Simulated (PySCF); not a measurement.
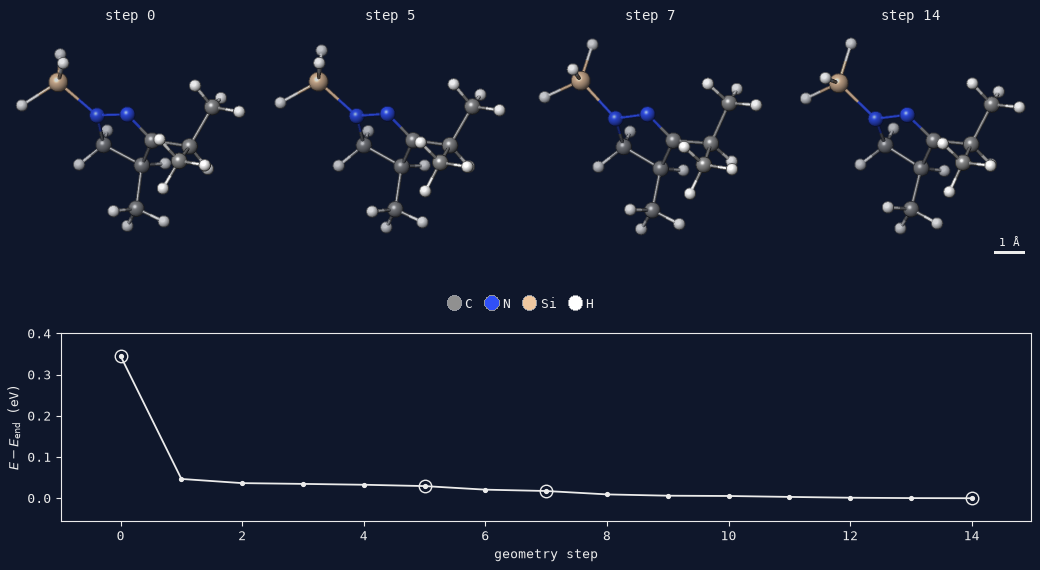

Frames of a relaxation of C$_{7}$H$_{16}$N$_{2}$Si, marked on the history of the run. A ball-and-stick model, seen at a tilt.

The start comes from GFN2-xTB. Its atoms were then displaced at random by about 0.01 Å.

Level of theory: PBE0-D3(BJ)/def2-SVP geometry optimisation, gas phase (PySCF). 

**Describe the path.**

Over 14 geometry steps the energy falls by 0.345 eV. The largest moves after the best rigid fit, 0.79 Å, are those of H atoms. By element the largest moves are H 0.79 Å, C 0.27 Å, N 0.13 Å, Si 0.04 Å. Some distances before and after: C–H 1.046 → 1.100 Å, C–H 1.066 → 1.102 Å, H–Si 1.468 → 1.499 Å, C–C 1.488 → 1.519 Å. Among the angles between lasting bonds that change: N–Si–H 103.4° → 109.8°, N–N–Si 122.4° → 118.0°, H–Si–H 113.0° → 108.6°. Among other motions, torsion angles change about N–Si by about 30°. From step 0 to 5: an H atom moves most (0.18 Å), energy −0.316 eV. From step 5 to 7: H atoms move most (0.50 Å), energy −0.012 eV. From step 7 to 14: an H atom moves most (0.39 Å), energy −0.018 eV.

Run time: the PBE0-D3(BJ)/def2-SVP geometry optimisation behind this (26 atoms in its input) took 8.1 min (wall time) on one thread of Arm Neoverse V1, with a peak memory of 0.97 GiB. The host was shared with other jobs, which can slow a run.
